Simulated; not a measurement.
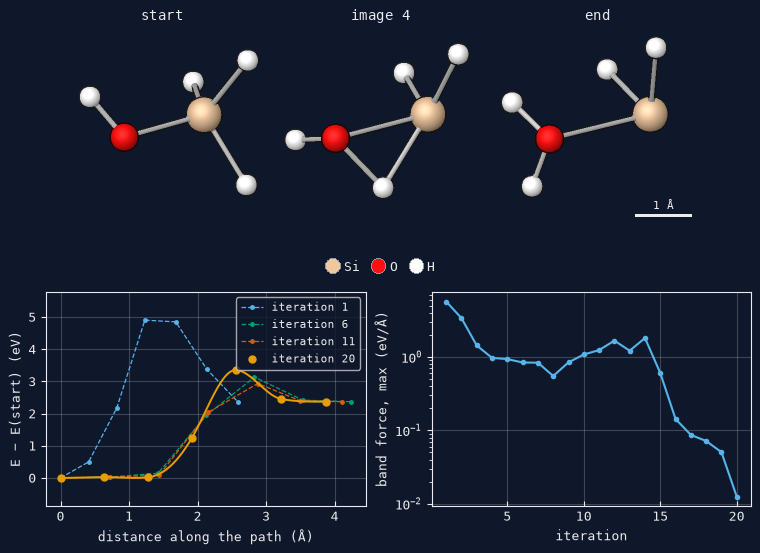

A search for the minimum-energy path of SiH₄O by the nudged elastic band. Images are numbered from 0 (start) to 6 (end). The plot follows the band through its iterations. A ball-and-stick model, seen from a free direction.

All numbers below come from an electronic-structure code, RKS PBE0-D4/6-31G*.

Input file:
```yaml
crystal:
  periodic: [false, false, false]
  atoms:
    - { symbol: Si, position_ang: [0.300981, -0.021141, 0.086185] }
    - { symbol: O, position_ang: [0.601518, -0.113527, 1.718107] }
    - { symbol: H, position_ang: [-0.17356, -0.171791, 2.287381] }
    - { symbol: H, position_ang: [1.629242, 0.05502, -0.569379] }
    - { symbol: H, position_ang: [-0.501152, 1.18477, -0.278169] }
    - { symbol: H, position_ang: [-0.43653, -1.214731, -0.425524] }
basis:
  gaussian: { orbitals: "6-31G*" }
hamiltonian:
  xc: pbe0
  dispersion: d4
neb:
  order_check: false
  images: 5
  f_tol: 0.05
  max_iterations: 60
  final_atoms:
    - { symbol: Si, position_ang: [0.04086982, 0.17835455, -0.72926822] }
    - { symbol: O, position_ang: [0.94395995, 0.15604489, 1.14417596] }
    - { symbol: H, position_ang: [0.40204506, -0.33061148, 1.78240974] }
    - { symbol: H, position_ang: [1.78918111, -0.31132268, 1.07768576] }
    - { symbol: H, position_ang: [-1.01646801, 1.10550615, -0.14033771] }
    - { symbol: H, position_ang: [-0.73908892, -1.07937143, -0.31606454] }
  initial_path:
    images:
      - { positions_ang: [[0.300981, -0.021141, 0.086185], [0.601518, -0.113527, 1.718107], [-0.17356, -0.171791, 2.287381], [1.629242, 0.05502, -0.569379], [-0.501152, 1.18477, -0.278169], [-0.43653, -1.214731, -0.425524]] }
      - { positions_ang: [[0.20141895, -0.01401625, 0.05708128], [0.74528562, -0.07585907, 1.66914802], [-0.07513693, -0.208589, 2.15949665], [1.6293995, 0.03674771, -0.27087491], [-0.56181053, 1.18712525, -0.34879216], [-0.51865761, -1.20680863, -0.44745787]] }
      - { positions_ang: [[0.10185689, -0.00689151, 0.02797756], [0.88905323, -0.03819115, 1.62018905], [0.02328614, -0.245387, 2.0316123], [1.629557, 0.01847543, 0.02762917], [-0.62246906, 1.18948049, -0.41941533], [-0.60078521, -1.19888627, -0.46939175]] }
      - { positions_ang: [[0.00229484, 0.00023324, -0.00112616], [1.03282085, -0.00052322, 1.57123007], [0.12170921, -0.28218499, 1.90372795], [1.62971451, 0.00020314, 0.32613326], [-0.68312759, 1.19183574, -0.49003849], [-0.68291282, -1.1909639, -0.49132562]] }
      - { positions_ang: [[0.01515317, 0.05960701, -0.24384018], [1.00320055, 0.05166615, 1.4288787], [0.21515449, -0.29832715, 1.86328855], [1.68287004, -0.1036388, 0.57665076], [-0.79424106, 1.16305921, -0.37347157], [-0.70163819, -1.15376641, -0.43290526]] }
      - { positions_ang: [[0.02801149, 0.11898078, -0.4865542], [0.97358025, 0.10385552, 1.28652733], [0.30859977, -0.31446932, 1.82284915], [1.73602558, -0.20748074, 0.82716826], [-0.90535454, 1.13428268, -0.25690464], [-0.72036355, -1.11656892, -0.3744849]] }
      - { positions_ang: [[0.04086982, 0.17835455, -0.72926822], [0.94395995, 0.15604489, 1.14417596], [0.40204506, -0.33061148, 1.78240974], [1.78918111, -0.31132268, 1.07768576], [-1.01646801, 1.10550615, -0.14033771], [-0.73908892, -1.07937143, -0.31606454]] }
```

Run as
```bash
dft run input.yaml --threads 1 --pin off --max-ram 2048MiB --backend cpu --events-out ev --progress --plain --runs-dir out
```

Judge this run.

Answer. The result is final at these settings. The band converged in 20 iterations. The largest component of the band force went from 5.7 to 0.013 eV/Å. The climbing image converged on the top of the path. Its vibrational analysis gives one imaginary mode (1502i cm⁻¹), as a transition state must have. The first iteration put the highest image at 4.90 eV. Forward barrier 3.35 eV, backward barrier 0.98 eV, with image 4 at the top; the reaction energy is +2.37 eV.

Wall times: PBE0-D4/6-31G* vibrational analysis, 32 s; PBE0-D4/6-31G* path search (6 atoms), 2 min. They ran on one thread of Intel Xeon Platinum 8259CL (Skylake/Cascade Lake). Each time covers all that its run computed. The hosts were shared, and the program was a development build.
